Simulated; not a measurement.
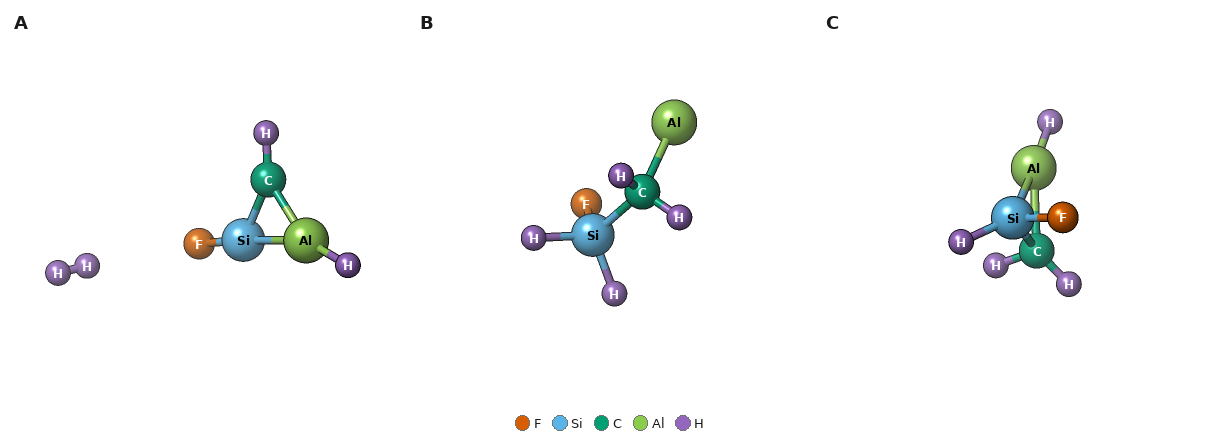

3 stationary structures of one formula. Geometries: PBE0-D4/def2-TZVP. Electronic energies: PBE0-D4/def2-TZVP, without zero-point energy. No frequency run is at hand to confirm each as a minimum. Each is one conformer, not always the lowest.

Rank them by energy, lowest first.

B is lowest; C lies 1.063 eV above it (C1), A lies 2.409 eV above it (C1).

Run times: 3 timed runs behind this (inputs of 8 atoms) took 11 to 26 s of wall time each, on 2 threads of AMD EPYC 9R45. The hosts were shared, and the program was a development build.
